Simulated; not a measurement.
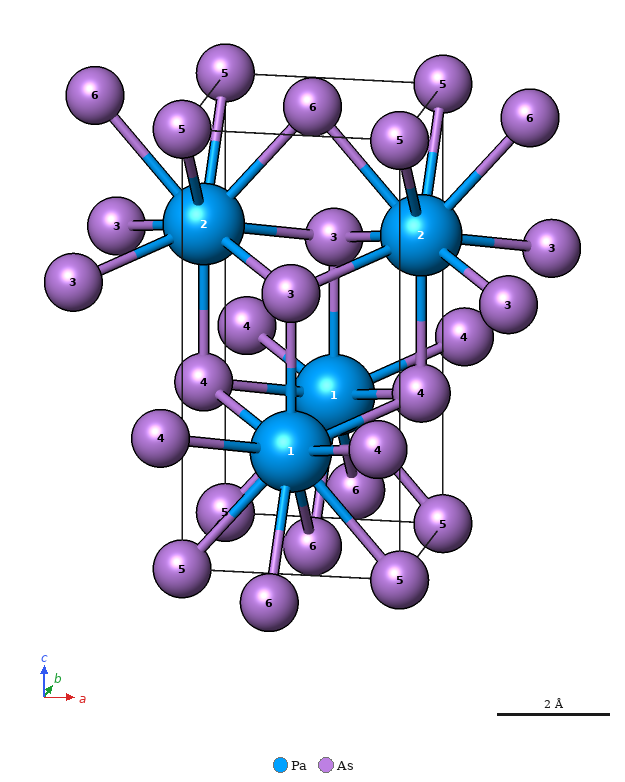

*The structure as given in the input (ball-and-stick view of the cell of the calculation, seen slightly off an axis; bonded neighbours outside the cell are drawn too; atoms are numbered from 1 in the order of the input).*

# Single-point calculation of PaAs2 (part 1 of 2)

PaAs2 (P4/nmm, 6 atoms in the cell), computed with DFT, PBE, plane waves, PAW, Ueff = 3 eV on Pa f, spin-polarised.

The structure was built on a prototype by a generator; it need not be a known phase. Some settings of this run were made unusual or wrong on purpose. Figures and captions count atoms from 1; the log counts them from 0 in places.

**Input**
```yaml
crystal:
  lattice:
    - [3.965370314647, -1.992805880322e-35, -3.060949832175e-32]
    - [-1.992805880322e-35, 3.965370314647, 0.0]
    - [-5.396506687051e-32, 0.0, 8.137769260986]
  atoms:
    - { symbol: Pa, position: [0.5, 1.913227629386e-68, 0.2797411980835], spin: 1.0 }
    - { symbol: Pa, position: [1.542877658087e-33, 0.5, 0.7202587950454], spin: -1.0 }
    - { symbol: As, position: [0.5, 4.370797384376e-68, 0.6390729875034] }
    - { symbol: As, position: [9.888268282505e-34, 0.5, 0.3609274285609] }
    - { symbol: As, position: [1.658304914303e-33, 2.292448466425e-85, -2.045966361267e-07] }
    - { symbol: As, position: [0.5, 0.5, -2.045966361267e-07] }
basis:
  ecutwfc: 420
  ecutrho_ratio: 1
kpoints:
  mp_grid: { grid: [6, 6, 4] }
hamiltonian:
  xc: pbe
  hubbard: { sites: [{ species: Pa, l: f, u_eff: 3.0 }] }
scf:
  occupations: { method: gaussian, width: 0.05 }
  max_iter: 75
output:
  forces: true
  stress: true
magnetization:
  spin_polarized: true
```

Machine: 8 threads of Arm Neoverse V2, 24 GiB of memory available, shared host.

Launch command:
```bash
dft run input.yaml --threads 8 --pin off --max-ram 12288MiB --backend cpu --events-out ev --progress --plain --runs-dir out
```

**What the program printed**
```
Warning: basis.ecutrho_ratio = 1 (ecutrho = 420 eV) is below the records' recommended 1680 eV
settings of this run that can trade accuracy for cost: basis.ecutrho_ratio < 4. Do not mix this run's numbers with those of runs without the same settings; the input reference describes each key
Pa: projections on atomic orbitals take those of the free atom [Xe 4f14 5d10] 5f2 6s2 6p6 6d1 7s2, of charge +0.00 (hamiltonian.pseudopotentials.projection_atoms); the dataset's partial waves leave at most 6.5e-5 of an orbital's norm unspanned inside its sphere
As: projections on atomic orbitals take those of the free atom [Ar] 3d10 4s2 4p3, of charge +0.00 (hamiltonian.pseudopotentials.projection_atoms); the dataset's partial waves leave at most 1.7e-6 of an orbital's norm unspanned inside its sphere
band count auto-derived: 61, from the close of a first SCF at 53 (N_el = 86.0; filled up to band 43; 53 by the electrons, moments and atoms)
Engine: dft, aarch64-unknown-linux-gnu
Pseudopotentials: kind: paw
Pseudopotential: Pa, paw, valence charge 13, recommended cutoff 420 eV (normal), Pa.paw
Pseudopotential: As, paw, valence charge 15, recommended cutoff 420 eV (normal), As.paw
Functional definition: PBE
  parameter kappa = 0.804
  parameter beta = 0.06672455060314922
  exchange = pbe_x(kappa = kappa, mu = beta*pi^2/3)
  correlation = pbe_c(beta = beta)
Crystal: 6 atoms, lattice volume = 127.960 Å³
Basis set: ecut = 420 eV, 2499 PW (Γ), exchange–correlation on 40×40×96 points (8 copies of the dense FFT grid, shifted against one another)
Bands: 53, of which v1, the nominal top of the filled ones, is band 43 counted from 1 (42 counted from 0)
Symmetry: 8 space group operations
Space group: P4mm (ITA 99), of the structure as read, at distance tolerance 5.0e-5 Å
Magnetic group: BNS 129.413 (UNI 1073), of the structure as read, at distance tolerance 5.0e-5 Å
k-points: 30 of 144 (time reversal used)
Non-local potential: Pa, projectors of the file, l = 0: 3, l = 1: 2, l = 2: 2, l = 3: 3
Non-local potential: As, projectors of the file, l = 0: 2, l = 1: 2, l = 2: 3, l = 3: 1
PAW form: soft (Blöchl's): semilocal exchange-correlation on the pseudo side does not see the compensation charge
PAW one-centre angular grid: Pa, 590 points (default); XC on 64 Gauss nodes
PAW one-centre angular grid: As, 590 points (default); XC on 64 Gauss nodes
Initial density: superposition of atomic densities (chi_scale 0.1, normalization cell, long waves kept (reshape's long-wave potential 0.08 eV rms))
Starting moments: Σ|m| = 2 μB on 2 of 6 sites
Starting magnetic order: antiferromagnet; an inversion exchanges its spin sublattices: spin-degenerate at every k-point
Initial wavefunctions: pseudopotential atomic-orbital guess
Functional: x = pbe(κ = 0.804, μ = 0.2195149727645171), c = pbe(β = 0.06672455060314922)
SCF iter   1: F=—  HF=-46723.290215 eV  |F-HF|=—  |Δ(HF+E_count)|=         —  Δρ=2.75e-2 (↑2.75e-2 ↓2.75e-2)  dr2=6.18e0  dr2_m=9.84e-2  M=-0.000 μB ∫|m|=1.019 μB  β_m=0.30  ethr=3.10e-3  ⟨swp⟩=5.7  Hψ=11066  notcnv=0
preconditioner: auto → Kerker (q_TF=auto, 2.553 Å⁻¹)  [metal: Δε(μ)=0.027 eV  Ē_g=10.332 eV  σ=0.050 eV  W_gap=0.30  n_scr=38 (ndim 8)  ℏωp=21.3 eV  f_vac=0.009  D(μ)=1.38/eV (n_scr^D=2)]
spin=Collinear: Kerker preconditioning applied to the charge; magnetization (m = ρ↑ − ρ↓) channel mixes plain (no charge-response kernel on spin).
SCF iter   2: F=—  HF=-46722.817874 eV  |F-HF|=—  |Δ(HF+E_count)|=   4.72e-1  Δρ=1.97e-2 (↑1.97e-2 ↓1.97e-2)  dr2=3.67e0  dr2_m=5.08e-2  M=-0.000 μB ∫|m|=0.969 μB  β_m=0.30  ethr=3.10e-3  ⟨swp⟩=2.5  Hψ=4220  notcnv=0  defer=154
SCF iter   3: F=—  HF=-46722.201849 eV  |F-HF|=—  |Δ(HF+E_count)|=   6.16e-1  Δρ=9.08e-3 (↑9.08e-3 ↓9.08e-3)  dr2=9.43e-1  dr2_m=2.31e-2  M=-0.000 μB ∫|m|=1.160 μB  β_m=0.30  ethr=3.10e-3  ⟨swp⟩=3.8  Hψ=5439  notcnv=0  defer=154
SCF iter   4: F=—  HF=-46722.197453 eV  |F-HF|=—  |Δ(HF+E_count)|=   4.40e-3  Δρ=6.37e-3 (↑6.36e-3 ↓6.37e-3)  dr2=2.87e-1  dr2_m=2.06e-2  M=0.000 μB ∫|m|=0.880 μB  β_m=0.30  ethr=1.10e-3  ⟨swp⟩=3.4  Hψ=5651  notcnv=0  defer=150
SCF iter   5: F=—  HF=-46722.174610 eV  |F-HF|=—  |Δ(HF+E_count)|=   2.28e-2  Δρ=3.47e-3 (↑3.47e-3 ↓3.47e-3)  dr2=2.22e-2  dr2_m=9.69e-3  M=0.000 μB ∫|m|=0.874 μB  β_m=0.30  ethr=3.34e-4  ⟨swp⟩=3.3  Hψ=4598  notcnv=0  defer=150
SCF iter   6: F=—  HF=-46722.187378 eV  |F-HF|=—  |Δ(HF+E_count)|=   1.28e-2  Δρ=3.18e-3 (↑3.18e-3 ↓3.18e-3)  dr2=1.65e-2  dr2_m=9.18e-3  M=-0.000 μB ∫|m|=0.782 μB  β_m=0.30  ethr=2.58e-5  ⟨swp⟩=3.3  Hψ=6550  notcnv=0  defer=150
SCF iter   7: F=—  HF=-46722.196793 eV  |F-HF|=—  |Δ(HF+E_count)|=   9.42e-3  Δρ=2.26e-3 (↑2.26e-3 ↓2.26e-3)  dr2=9.28e-4  dr2_m=5.77e-3  M=0.000 μB ∫|m|=0.747 μB  β_m=0.30  ethr=1.92e-5  ⟨swp⟩=3.1  Hψ=4725  notcnv=0  defer=150
SCF iter   8: F=—  HF=-46722.203440 eV  |F-HF|=—  |Δ(HF+E_count)|=   6.65e-3  Δρ=1.98e-3 (↑1.98e-3 ↓1.98e-3)  dr2=2.70e-4  dr2_m=4.55e-3  M=-0.000 μB ∫|m|=0.700 μB  β_m=0.30  ethr=1.08e-6  ⟨swp⟩=2.3  Hψ=5844  notcnv=0  defer=152
SCF iter   9: F=—  HF=-46722.207759 eV  |F-HF|=—  |Δ(HF+E_count)|=   4.32e-3  Δρ=1.73e-3 (↑1.73e-3 ↓1.73e-3)  dr2=1.70e-4  dr2_m=3.47e-3  M=0.000 μB ∫|m|=0.663 μB  β_m=0.30  ethr=3.14e-7  ⟨swp⟩=3.9  Hψ=6854  notcnv=0  defer=156
Mixer restart at iter 9: flushing history
spin-set hold released at iteration 9 (site moments contracting): the magnetisation degrees of freedom join the quasi-Newton model from the next iteration; the mixer history was flushed
SCF iter  10: F=—  HF=-46722.210708 eV  |F-HF|=—  |Δ(HF+E_count)|=   2.95e-3  Δρ=1.55e-3 (↑1.55e-3 ↓1.55e-3)  dr2=1.34e-4  dr2_m=2.79e-3  M=-0.000 μB ∫|m|=0.628 μB  β_m=0.39  ethr=1.97e-7  ⟨swp⟩=2.4  Hψ=5278  notcnv=0  defer=162
SCF iter  11: F=—  HF=-46722.216385 eV  |F-HF|=—  |Δ(HF+E_count)|=   5.68e-3  Δρ=9.83e-4 (↑9.81e-4 ↓9.83e-4)  dr2=7.82e-5  dr2_m=1.12e-3  M=0.000 μB ∫|m|=0.500 μB  β_m=0.82  ethr=1.55e-7  ⟨swp⟩=3.8  Hψ=7167  notcnv=0  defer=164
SCF iter  12: F=—  HF=-46722.218556 eV  |F-HF|=—  |Δ(HF+E_count)|=   2.17e-3  Δρ=4.83e-4 (↑4.83e-4 ↓4.77e-4)  dr2=9.36e-5  dr2_m=2.63e-4  M=-0.000 μB ∫|m|=0.366 μB  β_m=0.91  ethr=9.09e-8  ⟨swp⟩=3.6  Hψ=7293  notcnv=0  defer=162
SCF iter  13: F=—  HF=-46722.219625 eV  |F-HF|=—  |Δ(HF+E_count)|=   1.07e-3  Δρ=2.21e-4 (↑2.01e-4 ↓2.21e-4)  dr2=5.85e-5  dr2_m=4.84e-5  M=0.000 μB ∫|m|=0.242 μB  β_m=0.96  ethr=9.09e-8  ⟨swp⟩=3.6  Hψ=6991  notcnv=0  defer=160
SCF iter  14: F=—  HF=-46722.219998 eV  |F-HF|=—  |Δ(HF+E_count)|=   3.73e-4  Δρ=1.46e-4 (↑1.46e-4 ↓7.38e-5)  dr2=6.73e-5  dr2_m=1.06e-5  M=-0.000 μB ∫|m|=0.152 μB  β_m=0.96  ethr=6.81e-8  ⟨swp⟩=3.5  Hψ=6569  notcnv=0  defer=150
SCF iter  15: F=—  HF=-46722.220089 eV  |F-HF|=—  |Δ(HF+E_count)|=   9.16e-5  Δρ=1.51e-4 (↑5.50e-5 ↓1.51e-4)  dr2=1.49e-4  dr2_m=4.36e-6  M=0.001 μB ∫|m|=0.109 μB  β_m=0.82  ethr=6.81e-8  ⟨swp⟩=2.7  Hψ=6163  notcnv=0  defer=146
SCF iter  16: F=—  HF=-46722.220128 eV  |F-HF|=—  |Δ(HF+E_count)|=   3.84e-5  Δρ=5.94e-5 (↑5.94e-5 ↓3.39e-5)  dr2=8.67e-6  dr2_m=1.97e-6  M=-0.000 μB ∫|m|=0.077 μB  β_m=0.91  ethr=6.81e-8  ⟨swp⟩=2.4  Hψ=5778  notcnv=0  defer=143
SCF iter  17: F=—  HF=-46722.220149 eV  |F-HF|=—  |Δ(HF+E_count)|=   2.18e-5  Δρ=3.16e-5 (↑2.71e-5 ↓3.16e-5)  dr2=1.96e-6  dr2_m=8.40e-7  M=0.000 μB ∫|m|=0.055 μB  β_m=0.96  ethr=1.01e-8  ⟨swp⟩=2.8  Hψ=5940  notcnv=0  defer=142
SCF iter  18: F=—  HF=-46722.220164 eV  |F-HF|=—  |Δ(HF+E_count)|=   1.45e-5  Δρ=1.78e-5 (↑1.78e-5 ↓1.52e-5)  dr2=1.84e-6  dr2_m=2.15e-7  M=-0.000 μB ∫|m|=0.030 μB  β_m=0.93  ethr=2.27e-9  ⟨swp⟩=3.3  Hψ=6240  notcnv=0  defer=142
SCF iter  19: F=—  HF=-46722.220168 eV  |F-HF|=—  |Δ(HF+E_count)|=   3.73e-6  Δρ=9.42e-6 (↑9.42e-6 ↓9.13e-6)  dr2=6.17e-7  dr2_m=6.32e-8  M=0.000 μB ∫|m|=0.014 μB  β_m=0.97  ethr=2.14e-9  ⟨swp⟩=3.2  Hψ=6039  notcnv=0  defer=132
SCF iter  20: F=—  HF=-46722.220169 eV  |F-HF|=—  |Δ(HF+E_count)|=   1.10e-6  Δρ=6.10e-6 (↑6.10e-6 ↓6.08e-6)  dr2=3.68e-7  dr2_m=3.64e-9  M=0.000 μB ∫|m|=0.002 μB  β_m=0.98  ethr=7.18e-10  ⟨swp⟩=3.4  Hψ=6333  notcnv=0  defer=132
SCF iter  21: F=-46722.220169 eV  HF=-46722.220169 eV  |F-HF|=9.86e-9  |Δ(HF+E_count)|=   9.65e-9  Δρ=1.97e-6 (↑1.97e-6 ↓1.97e-6)  dr2=2.21e-8  dr2_m=2.17e-9  M=0.000 μB ∫|m|=0.002 μB  ethr=1.16e-10  ⟨swp⟩=10.7  Hψ=14681  notcnv=0
SCF 1, on 53 bands, converged in 21 iterations: F = -46722.220169 eV; the run's SCF on all bands comes behind
  greatest PAW one-centre occupation: 0.999 electrons in one spin orbital (limit 2), on the As atom at site 5 (counted from 0), in its partial waves of l = 2
The result of the SCF on 53 bands, without a stress, told ahead of the SCF on all bands, whose result is the run's:
SCF converged after 21 iterations
Magnetization: 0.0000 μB (43.0000 up, 43.0000 down)
Absolute magnetization: 0.0016 μB (∫|ρ↑−ρ↓|, with the PAW one-centre terms)
Spin contamination: 0.0000 ħ² per cell (⟨S²⟩ above its minimum at these occupations)
Per-site moments (μB) at R_I (Å): [(-0.0005366755441197736, 1.1882987436185393), (0.0005422194410392187, 1.188298418015572), (-2.0549052279739344e-5, 1.188298418015572), (2.004785679043543e-5, 1.1882987436185393), (-6.029439068651235e-8, 1.156625348753625), (-6.029439053478969e-8, 1.156625348753625)]
Free energy (F): -46722.220169 eV
Harris-Foulkes:  -46722.220169 eV  (|F-HF|=9.86e-9)
Internal energy: -46722.215775 eV  (E = F + TS)
E sigma→0 (E₀):  -46722.217972 eV
Entropy (-TS):   -0.004394 eV (-0.732 meV/atom)
Fermi energy:    15.578901 eV
--- Per-component energies (eV) ---
  E_band       = -643.550648
  E_kinetic    = 915.533275
  E_local      = -6972.864634  (includes V_loc(G=0)·N_el)
  E_nonlocal   = -2317.967465
  E_hartree    = 3839.287733
  E_xc         = -795.895895
  E_vxc        = -684.837583  (∫ρ·V_xc dr)
  E_hubbard    = 3.895906  (on-site DFT+U / exact-exchange correction)
  E_vhub       = 3.359917  (the Hubbard potential's part of the band-sum identity)
  E_paw        = -32252.331645  (= ΣΔE_a)
  E_vpaw       = 737.275478  (= ΣTr[D̂ρ^β])
  E_aug_tail   = -2.622778  (compensation charges beyond the density's cutoff)
  E_ewald      = -9139.250272
  E_smearing   = -0.004394  (= −TS)
  E_closure    = 0.000000  (closes the sum)
  Σ components = -46722.220169   (vs F -46722.220169, Δ=0.00e0)
--- Forces (eV/Å), atoms counted from 1 ---
  atom   1  Pa     0.00000000     0.00000000    -0.03606187
  atom   2  Pa     0.00000000    -0.00000000     0.03605865
  atom   3  As     0.00000000     0.00000000    -0.28262046
  atom   4  As    -0.00000000    -0.00000000     0.28258141
  atom   5  As    -0.00000000     0.00000000     0.00002106
  atom   6  As    -0.00000000    -0.00000000     0.00002106
  max |Σ_I F_I| component: 1.48e-7 eV/Å
--- Band table (eV; the first three rows and the last of 60) ---
  k-point 0 ↑: bands = ["-27.6991", "-27.6937", "-20.4206", "-20.3938", "-20.3514", "-20.3175", "-20.2915", "-20.2915", "-20.2716", "-20.2716", "-20.2604", "-20.2231", "-19.6680", "-19.6658", "-19.6619", "-19.6609", "-19.6578", "-19.6578", "-19.6549", "-19.6549", "-19.6455", "-19.6441", "-4.4768", "-4.0736", "-3.9435", "-3.9435", "-3.8910", "-3.8910", "1.9625", "4.5196", "4.5577", "7.4396", "10.8173", "11.3151", "11.3151", "11.5424", "12.6263", "13.4145", "13.4145", "14.1040", "14.2624", "14.2624", "15.4972", "15.7788", "16.0247", "16.0247", "16.0294", "16.3626", "16.3626", "16.3660", "16.4458", "16.5449", "17.2373"]
  k-point 1 ↑: bands = ["-27.6988", "-27.6940", "-20.4206", "-20.3938", "-20.3514", "-20.3175", "-20.2915", "-20.2915", "-20.2716", "-20.2716", "-20.2604", "-20.2231", "-19.6680", "-19.6658", "-19.6619", "-19.6609", "-19.6578", "-19.6578", "-19.6549", "-19.6549", "-19.6455", "-19.6441", "-4.4253", "-4.1369", "-3.9386", "-3.9386", "-3.8960", "-3.8960", "2.1103", "4.0965", "4.7576", "7.4408", "10.8927", "11.3452", "11.3452", "11.9107", "12.5238", "13.3191", "13.3191", "14.3095", "14.3095", "14.3955", "14.9395", "15.5870", "15.9975", "15.9975", "16.0155", "16.3721", "16.3788", "16.3788", "16.4653", "16.5307", "16.9238"]
```

Timing: the run behind this (6 atoms in its input) took 17 s (wall time) on 8 threads of Arm Neoverse V2. The machine was shared with other jobs. The program was a development build.
